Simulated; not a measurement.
**Tellurium, beta-Sn type under r²SCAN: from relaxation to bulk modulus**

The plan for tellurium in the beta-Sn type structure: relax it, solve it on a dense k-mesh, switch on spin-orbit coupling, then scale the cell to 7 volumes from 88 to 112 % of the relaxed one and try a fit of the equation of state. The k-meshes are 11×11×8 for the relaxation; 20×20×10 for the dense run; 12×12×6 for spin-orbit coupling; 14×14×7 for the volumes.

Computed with an electronic-structure code (DFT r2SCAN, plane waves (500 eV) with PAW, scalar-relativistic; PAW files made under PBE, frozen cores solved again for the functional, unless a step says otherwise).

## 1. Starting point

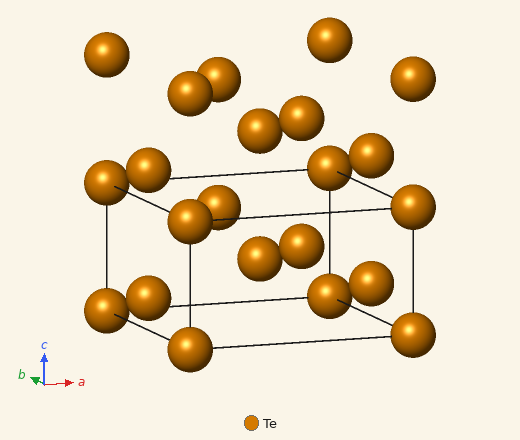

Start, viewed slightly off an axis; tellurium orange. 1×1×2 conventional cells are drawn; the run uses a primitive one. Any atoms on the faces are drawn again on the opposite ones.

Structure file:

```cif
data_structure
_symmetry_space_group_name_H-M 'P 1'
_symmetry_Int_Tables_number 1
_cell_length_a 4.5883
_cell_length_b 4.5883
_cell_length_c 4.5883
_cell_angle_alpha 97.454
_cell_angle_beta 97.454
_cell_angle_gamma 137.779
_cell_volume 60.56
loop_
_atom_site_label
_atom_site_type_symbol
_atom_site_fract_x
_atom_site_fract_y
_atom_site_fract_z
_atom_site_occupancy
Te1 Te 0.00000 0.00000 0.00000 1
Te2 Te 0.75000 0.25000 0.50000 1
```

## 2. Relaxing cell and atoms

input.yaml reads:

```yaml
crystal:
  lattice:
    - [-3.0267059219, 3.0267059219, 1.6525814334]
    - [3.0267059219, -3.0267059219, 1.6525814334]
    - [3.0267059219, 3.0267059219, -1.6525814334]
  atoms:
    - { symbol: Te, position: [0.0, 0.0, 0.0] }
    - { symbol: Te, position: [0.75, 0.25, 0.5] }
hamiltonian:
  xc: r2scan
  pseudopotentials:
    kind: paw
    paw:
      Te: "pseudopotentials/Te.paw"
basis:
  ecutwfc: 500
  fft_grid_basis: typed
kpoints:
  mp_grid: { grid: [11, 11, 8], shift: [0, 0, 0] }
magnetization:
  spin_polarized: false
scf:
  occupations: { method: fermi_dirac, width: 0.1 }
relax:
  max_steps: 60
  f_tol: 0.01
  cell: {}
output:
  write_density: true
  write_potential: true
  elf: true
  volumetric_format: npy
```

Launch:

```
$ dft run input.yaml --threads 1 --pin off --max-ram 3584MiB --backend cpu --events-out ev --progress --plain --runs-dir out
```

The log of the run:

```text
Warning: crystal.symmetry: narrowed to the stabiliser of the k-point mesh — unitary ops 16 → 4; excluded 12 operations that carry a point of the 11×11×8 mesh (shift [0, 0, 0]) off the mesh (the run samples exactly the mesh kpoints.mp_grid names, as under crystal.symmetry.detect: false, and its converged state has the mesh's symmetry, not the crystal's; ε∞, the Born charges and the force constants of a linear response (`dielectric:` by the response, `phonons.method: dfpt`) are averaged over those of the crystal's operations that the state keeps within a tolerance, where `mesh_tensors`, `unaveraged_element` or `gamma_mean_max_change_ev_ang2` stands beside them; a row that `dielectric.field_direction` solves alone is averaged likewise, with nothing beside; a Γ-centred mesh of equal divisions is mapped onto itself by every operation and keeps the whole group, as does a half-shifted one under kpoints.further_shifts: images)
Engine: dft, x86_64-unknown-linux-gnu
Pseudopotentials: kind: paw
Pseudopotential: Te, paw, valence charge 16, recommended cutoff 500 eV (meta_gga), <dir>
Functional definition: r2SCAN
  parameter k0 = 0.174
  parameter k1 = 0.065
  parameter a1 = 4.9479
  exchange = r2scan_x(k0 = k0, k1 = k1, a1 = a1)
  correlation = r2scan_c
Crystal: 2 atoms, lattice volume = 60.557 Å³
Basis set: ecut = 500 eV, 1551 PW (Γ), exchange–correlation on 144×144×144 points (64 copies of the dense FFT grid, shifted against one another)
Bands: 20, of which v1, the nominal top of the filled ones, is band 16 counted from 1 (15 counted from 0)
Symmetry: 4 space group operations
k-points: 270 of 968
Non-local potential: Te, projectors of the file, l = 0: 2, l = 1: 2, l = 2: 2, l = 3: 2
PAW form: soft (Blöchl's): semilocal exchange-correlation on the pseudo side does not see the compensation charge
PAW frozen core: Te, regenerated for the run's functional (the file was generated under x = pbe(κ = 0.804, μ = 0.2195149727645171), c = pbe(β = 0.06672455060314922))
PAW one-centre angular grid: Te, 590 points (default); XC on 160 Gauss nodes
Initial density: superposition of atomic densities (neutral atoms: chi_scale 0, normalization atom), corrected by the library's trained network
Initial wavefunctions: pseudopotential atomic-orbital guess
Functional: x = r2scan, c = r2scan; τ floored in thin density (d = 2e-4 eV/Å³)
SCF iter   1: F=—  HF=-13989.018849 eV  |F-HF|=—  |Δ(HF+E_count)|=         —  Δρ=3.04e-3  dr2=5.38e-3  dr2_τ=4.29e-4  ethr=1.77e-3  ⟨swp⟩=6.1  Hψ=27298  notcnv=0
preconditioner: auto → Kerker (q_TF=auto, 2.453 Å⁻¹)  [metal: Δε(μ)=0.006 eV  Ē_g=9.922 eV  σ=0.100 eV  W_gap=0.01  n_scr=16 (ndim 8)  ℏωp=16.5 eV  f_vac=0.000  D(μ)=1.24/eV (n_scr^D=4)]
SCF iter   2: F=—  HF=-13989.028855 eV  |F-HF|=—  |Δ(HF+E_count)|=   1.00e-2  Δρ=2.22e-3  dr2=3.24e-3  dr2_τ=3.06e-5  ethr=1.68e-5  ⟨swp⟩=2.0  Hψ=9249  notcnv=0
SCF iter   3: F=—  HF=-13989.030253 eV  |F-HF|=—  |Δ(HF+E_count)|=   1.40e-3  Δρ=5.74e-4  dr2=3.02e-4  dr2_τ=8.70e-6  ethr=1.01e-5  ⟨swp⟩=3.0  Hψ=9929  notcnv=0
SCF iter   4: F=—  HF=-13989.030226 eV  |F-HF|=—  |Δ(HF+E_count)|=   2.74e-5  Δρ=2.95e-4  dr2=5.15e-5  dr2_τ=5.69e-7  ethr=9.43e-7  ⟨swp⟩=2.0  Hψ=7031  notcnv=0
SCF iter   5: F=—  HF=-13989.030240 eV  |F-HF|=—  |Δ(HF+E_count)|=   1.39e-5  Δρ=9.16e-5  dr2=4.68e-6  dr2_τ=2.16e-7  ethr=1.61e-7  ⟨swp⟩=2.0  Hψ=9751  notcnv=0
SCF iter   6: F=-13989.030237 eV  HF=-13989.030237 eV  |F-HF|=3.53e-8  |Δ(HF+E_count)|=   2.69e-6  Δρ=1.11e-5  dr2=9.88e-8  dr2_τ=7.90e-10  ethr=3.13e-10  ⟨swp⟩=7.6  Hψ=37710  notcnv=0
SCF 1 converged in 6 iterations: F = -13989.030237 eV  dr2 = 9.88e-8
relax step   1: F+E_penalty+E_count = -13989.03023714 eV  Δ(F+E_penalty+E_count) = +0.000e0 eV  max|allowed force component| = 2.725e-3 eV/Å  Δτ_max = 0.0000 Å  P = +3.206 GPa  Ω = 60.557 Å³  (6 SCF iters, dr2 threshold 1.00e-7 eV, accepted)
[... from here on, the SCF cycles and remarks between the steps are left out ...]
relax step   2: F+E_penalty+E_count = -13989.06779682 eV  Δ(F+E_penalty+E_count) = -3.756e-2 eV  max|allowed force component| = 1.862e-3 eV/Å  Δτ_max = 0.0003 Å  P = -1.642 GPa  Ω = 66.036 Å³  energy of the carried Pulay correction = -6.169e-4 eV  (6 SCF iters, dr2 threshold 2.00e-7 eV, accepted)
relax step   3: F+E_penalty+E_count = -13989.08539201 eV  Δ(F+E_penalty+E_count) = -1.760e-2 eV  max|allowed force component| = 7.831e-4 eV/Å  Δτ_max = 0.0002 Å  P = -0.617 GPa  Ω = 64.596 Å³  energy of the carried Pulay correction = -4.572e-4 eV  (5 SCF iters, dr2 threshold 2.00e-7 eV, accepted)
relax step   4: F+E_penalty+E_count = -13989.10626821 eV  Δ(F+E_penalty+E_count) = -2.088e-2 eV  max|allowed force component| = 4.922e-3 eV/Å  Δτ_max = 0.0008 Å  P = +1.431 GPa  Ω = 62.347 Å³  energy of the carried Pulay correction = -1.951e-4 eV  (6 SCF iters, dr2 threshold 2.00e-7 eV, accepted)
relax step   5: F+E_penalty+E_count = -13989.11346685 eV  Δ(F+E_penalty+E_count) = -7.199e-3 eV  max|allowed force component| = 8.973e-3 eV/Å  Δτ_max = 0.0011 Å  P = +0.027 GPa  Ω = 63.946 Å³  energy of the carried Pulay correction = -3.764e-4 eV  (5 SCF iters, dr2 threshold 2.00e-7 eV, accepted)
relax step   6: F+E_penalty+E_count = -13989.11709693 eV  Δ(F+E_penalty+E_count) = -3.630e-3 eV  max|allowed force component| = 2.733e-2 eV/Å  Δτ_max = 0.0070 Å  P = -0.373 GPa  Ω = 64.343 Å³  energy of the carried Pulay correction = -4.219e-4 eV  (6 SCF iters, dr2 threshold 1.37e-7 eV, accepted)
relax step   7: F+E_penalty+E_count = -13989.14146825 eV  Δ(F+E_penalty+E_count) = -2.437e-2 eV  max|allowed force component| = 4.839e-2 eV/Å  Δτ_max = 0.0229 Å  P = +0.273 GPa  Ω = 63.641 Å³  energy of the carried Pulay correction = -3.400e-4 eV  (6 SCF iters, dr2 threshold 2.00e-7 eV, accepted)
relax step   8: F+E_penalty+E_count = -13989.15460340 eV  Δ(F+E_penalty+E_count) = -1.314e-2 eV  max|allowed force component| = 6.677e-2 eV/Å  Δτ_max = 0.0054 Å  P = -0.228 GPa  Ω = 64.165 Å³  energy of the carried Pulay correction = -3.990e-4 eV  (6 SCF iters, dr2 threshold 2.00e-7 eV, accepted)
relax step   9: F+E_penalty+E_count = -13989.19808467 eV  Δ(F+E_penalty+E_count) = -4.348e-2 eV  max|allowed force component| = 6.866e-3 eV/Å  Δτ_max = 0.0308 Å  P = -0.172 GPa  Ω = 64.306 Å³  energy of the carried Pulay correction = -4.129e-4 eV  (7 SCF iters, dr2 threshold 2.00e-7 eV, accepted)
relax step  10: F+E_penalty+E_count = -13989.21868077 eV  Δ(F+E_penalty+E_count) = -2.060e-2 eV  max|allowed force component| = 3.136e-2 eV/Å  Δτ_max = 0.0137 Å  P = +0.290 GPa  Ω = 64.024 Å³  energy of the carried Pulay correction = -3.777e-4 eV  (7 SCF iters, dr2 threshold 2.00e-7 eV, accepted)
relax step  11: F+E_penalty+E_count = -13989.22306399 eV  Δ(F+E_penalty+E_count) = -4.383e-3 eV  max|allowed force component| = 3.825e-3 eV/Å  Δτ_max = 0.0014 Å  P = +0.023 GPa  Ω = 64.316 Å³  energy of the carried Pulay correction = -4.104e-4 eV  (5 SCF iters, dr2 threshold 2.00e-7 eV, accepted)
relax step  12: F+E_penalty+E_count = -13989.23954189 eV  Δ(F+E_penalty+E_count) = -1.648e-2 eV  max|allowed force component| = 7.585e-2 eV/Å  Δτ_max = 0.0150 Å  P = -0.393 GPa  Ω = 64.598 Å³  energy of the carried Pulay correction = -4.413e-4 eV  (6 SCF iters, dr2 threshold 2.00e-7 eV, accepted)
relax step  13: F+E_penalty+E_count = -13989.25673037 eV  Δ(F+E_penalty+E_count) = -1.719e-2 eV  max|allowed force component| = 1.447e-1 eV/Å  Δτ_max = 0.0293 Å  P = -0.789 GPa  Ω = 64.473 Å³  energy of the carried Pulay correction = -4.268e-4 eV  (6 SCF iters, dr2 threshold 2.00e-7 eV, accepted)
relax step  14: F+E_penalty+E_count = -13989.31252833 eV  Δ(F+E_penalty+E_count) = -5.580e-2 eV  max|allowed force component| = 2.126e-1 eV/Å  Δτ_max = 0.1265 Å  P = -0.431 GPa  Ω = 64.595 Å³  energy of the carried Pulay correction = -4.424e-4 eV  (7 SCF iters, dr2 threshold 2.00e-7 eV, accepted)
relax step  15: F+E_penalty+E_count = -13989.36964139 eV  Δ(F+E_penalty+E_count) = -5.711e-2 eV  max|allowed force component| = 1.106e-1 eV/Å  Δτ_max = 0.1946 Å  P = +1.291 GPa  Ω = 66.274 Å³  energy of the carried Pulay correction = -6.243e-4 eV  (10 SCF iters, dr2 threshold 2.00e-7 eV, accepted)
relax step  16: F+E_penalty+E_count = -13989.40015761 eV  Δ(F+E_penalty+E_count) = -3.052e-2 eV  max|allowed force component| = 1.265e-2 eV/Å  Δτ_max = 0.0091 Å  P = +1.778 GPa  Ω = 67.788 Å³  energy of the carried Pulay correction = -7.825e-4 eV  (6 SCF iters, dr2 threshold 2.00e-7 eV, accepted)
relax step  17: F+E_penalty+E_count = -13989.38743338 eV  Δ(F+E_penalty+E_count) = +1.272e-2 eV  max|allowed force component| = 1.752e-1 eV/Å  Δτ_max = 0.0116 Å  P = -1.924 GPa  Ω = 75.045 Å³  energy of the carried Pulay correction = -1.509e-3 eV  (7 SCF iters, dr2 threshold 2.00e-7 eV, rejected (line search))
relax step  18: F+E_penalty+E_count = -13989.41661847 eV  Δ(F+E_penalty+E_count) = -1.646e-2 eV  max|allowed force component| = 4.068e-2 eV/Å  Δτ_max = 0.0314 Å  P = +0.320 GPa  Ω = 71.034 Å³  energy of the carried Pulay correction = -1.116e-3 eV  (10 SCF iters, accepted)
relax step  19: F+E_penalty+E_count = -13989.41713794 eV  Δ(F+E_penalty+E_count) = -5.195e-4 eV  max|allowed force component| = 1.278e-2 eV/Å  Δτ_max = 0.0014 Å  P = +0.272 GPa  Ω = 71.694 Å³  energy of the carried Pulay correction = -1.182e-3 eV  (6 SCF iters, dr2 threshold 2.00e-7 eV, accepted)
relax step  20: F+E_penalty+E_count = -13989.41867604 eV  Δ(F+E_penalty+E_count) = -1.538e-3 eV  max|allowed force component| = 6.456e-3 eV/Å  Δτ_max = 0.0038 Å  P = -0.072 GPa  Ω = 72.433 Å³  energy of the carried Pulay correction = -1.254e-3 eV  (5 SCF iters, dr2 threshold 2.00e-7 eV, accepted)
relax step  21: F+E_penalty+E_count = -13989.41877198 eV  Δ(F+E_penalty+E_count) = -9.594e-5 eV  max|allowed force component| = 8.866e-4 eV/Å  Δτ_max = 0.0015 Å  P = +0.005 GPa  Ω = 72.228 Å³  energy of the carried Pulay correction = -1.234e-3 eV  (4 SCF iters, dr2 threshold 1.11e-7 eV, accepted)
relax step  22: F+E_penalty+E_count = -13989.43566255 eV  Δ(F+E_penalty+E_count) = -1.689e-2 eV  max|allowed force component| = 1.385e-3 eV/Å  Δτ_max = 0.0000 Å  P = +0.385 GPa  Ω = 72.228 Å³  stress off target by 1.07e0 GPa  SCF on the basis re-selected at this cell (its energy is not comparable with the rows above)  (7 SCF iters)
relax step  23: F+E_penalty+E_count = -13989.44066706 eV  Δ(F+E_penalty+E_count) = -5.005e-3 eV  max|allowed force component| = 3.300e-2 eV/Å  Δτ_max = 0.0144 Å  P = +0.244 GPa  Ω = 72.794 Å³  energy of the carried Pulay correction = -5.520e-5 eV  (6 SCF iters, dr2 threshold 2.00e-7 eV, accepted)
relax step  24: F+E_penalty+E_count = -13989.44110491 eV  Δ(F+E_penalty+E_count) = -4.379e-4 eV  max|allowed force component| = 4.082e-2 eV/Å  Δτ_max = 0.0111 Å  P = -0.132 GPa  Ω = 73.129 Å³  energy of the carried Pulay correction = -8.882e-5 eV  (6 SCF iters, dr2 threshold 2.00e-7 eV, accepted)
relax step  25: F+E_penalty+E_count = -13989.44174169 eV  Δ(F+E_penalty+E_count) = -6.368e-4 eV  max|allowed force component| = 9.621e-4 eV/Å  Δτ_max = 0.0081 Å  P = -0.011 GPa  Ω = 73.037 Å³  energy of the carried Pulay correction = -7.926e-5 eV  (6 SCF iters, dr2 threshold 1.04e-7 eV, accepted)
relax step  26: F+E_penalty+E_count = -13989.44185681 eV  Δ(F+E_penalty+E_count) = -1.151e-4 eV  max|allowed force component| = 9.311e-4 eV/Å  Δτ_max = 0.0000 Å  P = -0.011 GPa  Ω = 73.037 Å³  stress off target by 2.49e-2 GPa  SCF on the basis re-selected at this cell (its energy is not comparable with the rows above)  (6 SCF iters)
basis re-selected at this cell: Δ(F+E_penalty+E_count) = -1.151e-4 eV, ΔP = +0.000 GPa vs the last step (what re-selecting the basis moved, of the pressure what is left beyond the Pulay correction that the steps carried, after the strain that the cell walked since its last selection, with what the two solves' SCF thresholds leave and, on support functions, any second-order correction that the steps lacked; it is no measure of the basis error at this ecutwfc). The dense FFT grid was sized anew with the basis: this SCF ran on 36×36×48 points, the steps before it on 36×36×45, so part of this shift can come from that change (see relax.cell in the input reference). This SCF's stress stands 2.49e-2 GPa from its target on what of the cell is left free (relax.cell.stress_tol is 5.00e-2 GPa) and its largest allowed force component is 9.31e-4 eV/Å (relax.f_tol is 1.00e-2 eV/Å): within both
SCF converged after 6 iterations
Free energy (F): -13989.441857 eV
Harris-Foulkes:  -13989.441857 eV  (|F-HF|=7.28e-12)
Internal energy: -13989.421763 eV  (E = F + TS)
E sigma→0 (E₀):  -13989.431810 eV
Entropy (-TS):   -0.020093 eV (-10.047 meV/atom)
Fermi energy:    7.489716 eV
--- Per-component energies (eV) ---
  E_band       = -589.106955
  E_kinetic    = 358.918800
  E_local      = -2777.106900  (includes V_loc(G=0)·N_el)
  E_nonlocal   = -621.110089
  E_hartree    = 1720.202628
  E_xc         = -229.238475
  E_vxc        = -222.067134  (∫ρ·V_xc dr)
  E_paw        = -9372.352311  (= ΣΔE_a)
  E_vpaw       = -781.919890  (= ΣTr[D̂ρ^β])
  E_aug_tail   = -0.000076  (compensation charges beyond the density's cutoff)
  E_vtau       = 13.773029  (kinetic-family band-sum trace: ∫τ·v_τ [+ j·A + Jᵃ·Aᵃ] dr)
  E_ewald      = -3069.305052
  E_core_change = 0.569711  (= ΣΔE_core)
  E_smearing   = -0.020093  (= −TS)
  E_closure    = 0.000000  (closes the sum)
  Σ components = -13989.441857   (vs F -13989.441857, Δ=0.00e0)
--- Forces (eV/Å), atoms counted from 1 ---
  atom   1  Te     0.00093106    -0.00093106     0.00000000
  atom   2  Te    -0.00093106     0.00093106    -0.00000000
  max |Σ_I F_I| component: 0.00e0 eV/Å
--- Stress (GPa, compression-positive) ---
       -0.009011      -0.015397      -0.001625
       -0.015397      -0.009011      -0.001625
       -0.001625      -0.001625      -0.013478
  P = ⅓ Tr σ = -0.0105 GPa (-0.105 kbar)
--- Band table (eV; the first three rows and the last of 270) ---
  k-point 0: bands = ["-30.7222", "-30.6573", "-30.6327", "-30.6162", "-30.5552", "-30.4998", "-30.4497", "-30.4478", "-30.4432", "-30.4393", "-6.4332", "-3.0283", "1.7167", "5.4909", "5.9007", "9.5524", "9.8280", "11.7627", "12.8927", "13.2724"]
  k-point 1: bands = ["-30.7205", "-30.6558", "-30.6403", "-30.6178", "-30.5497", "-30.5014", "-30.4485", "-30.4476", "-30.4433", "-30.4385", "-6.3536", "-3.2858", "2.0345", "5.4470", "6.0267", "9.4933", "9.6265", "11.6532", "12.8117", "13.2663"]
  k-point 2: bands = ["-30.7152", "-30.6573", "-30.6514", "-30.6225", "-30.5385", "-30.5054", "-30.4469", "-30.4453", "-30.4436", "-30.4370", "-6.1165", "-3.8825", "2.7818", "5.2853", "6.4033", "8.8771", "9.8175", "11.3572", "12.1654", "13.5469"]
  k-point 269: bands = ["-30.6928", "-30.6928", "-30.6373", "-30.6373", "-30.5183", "-30.5183", "-30.4448", "-30.4448", "-30.4376", "-30.4376", "-4.9759", "-4.9759", "2.7804", "2.7804", "8.2824", "8.2824", "10.3482", "10.3482", "14.6171", "14.6171"]
--- Relaxed structure (24 steps of the walk, 23 accepted, 2 SCFs on fresh bases) ---
  F+E_penalty+E_count = -13989.44185681 eV   max|allowed force component| = 9.311e-4 eV/Å   (the final SCF, on the basis selected at the relaxed cell)
  cell:  # Å, volume = 73.0374 Å³
    - [-3.265269652238686, 2.8803976594992395, 1.559302839059041]
    - [2.8803976594992395, -3.265269652238686, 1.559302839059041]
    - [4.090226165517779, 4.090226165517779, -2.264196598636927]
  atoms:
    - { symbol: Te, position: [0.056187139369748465, -0.056187139369748465, 0.0] }
    - { symbol: Te, position: [0.6938128606302515, 0.30618713936974845, 0.5000000000000001] }
```

Run time: 22 min. Hardware: 1 thread of Intel Xeon Platinum 8259CL at 2.50GHz (Skylake/Cascade Lake), shared host; peak memory 1.1 GiB.

Relaxation path:

```
step  energy change (meV/atom)  largest force (eV/Å)  pressure (GPa)  volume (Å³/atom)  accepted
   1                      0.00                0.0027            3.21            30.278       yes
   2                    -18.78                0.0019           -1.64            33.018       yes
   3                    -27.58                0.0008           -0.62            32.298       yes
   4                    -38.02                0.0049            1.43            31.174       yes
   5                    -41.61                0.0090            0.03            31.973       yes
   6                    -43.43                0.0273           -0.37            32.172       yes
   7                    -55.62                0.0484            0.27            31.821       yes
   8                    -62.18                0.0668           -0.23            32.082       yes
   9                    -83.92                0.0069           -0.17            32.153       yes
  10                    -94.22                0.0314            0.29            32.012       yes
  11                    -96.41                0.0038            0.02            32.158       yes
  12                   -104.65                0.0759           -0.39            32.299       yes
  13                   -113.25                0.1447           -0.79            32.237       yes
  14                   -141.15                0.2126           -0.43            32.297       yes
  15                   -169.70                0.1106            1.29            33.137       yes
  16                   -184.96                0.0127            1.78            33.894       yes
  17                   -178.60                0.1752           -1.92            37.523        no
  18                   -193.19                0.0407            0.32            35.517       yes
  19                   -193.45                0.0128            0.27            35.847       yes
  20                   -194.22                0.0065           -0.07            36.217       yes
  21                   -194.27                0.0009            0.01            36.114       yes
  22                   -202.71                0.0014            0.39            36.114       yes
  23                   -205.21                0.0330            0.24            36.397       yes
  24                   -205.43                0.0408           -0.13            36.565       yes
  25                   -205.75                0.0010           -0.01            36.519       yes
  26                   -205.81                0.0009           -0.01            36.519       yes
```

Steps that repeat a cell are solved on a basis chosen anew, so their changes of energy are no gain of the relaxation.

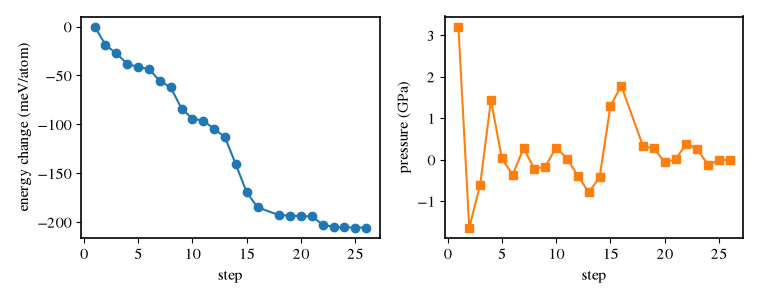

Energy and pressure over the accepted steps.

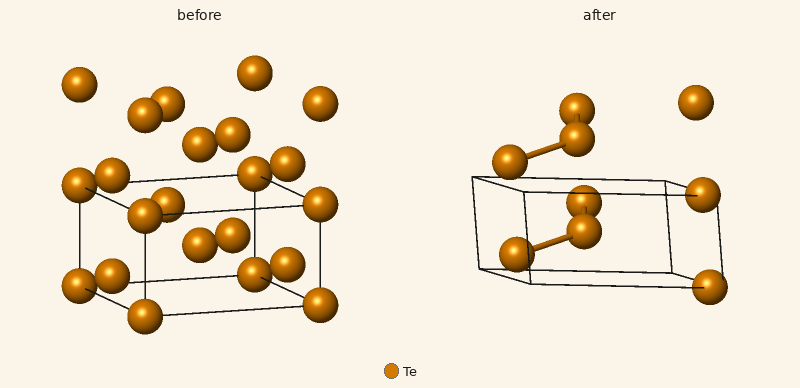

Start and end of the relaxation side by side. The cells drawn are those of the first picture.

The cell of the run, before and after:

|  | before | after | change |
| --- | --- | --- | --- |
| a (Å) | 4.588 | 4.625 | +0.8 % |
| b (Å) | 4.588 | 4.625 | +0.8 % |
| c (Å) | 4.588 | 6.212 | +35.4 % |
| α (°) | 97.45 | 100.24 | +2.9 % |
| β (°) | 97.45 | 100.24 | +2.9 % |
| γ (°) | 137.78 | 139.97 | +1.6 % |
| volume (Å³/atom) | 30.278 | 36.519 | +20.6 % |
| shortest distance (Å) | 3.137 | 2.912 | -7.2 % |
| space group (spins left aside) | I4_1/amd | C2/c | changed |

(Part 1 of 2 ends here.)
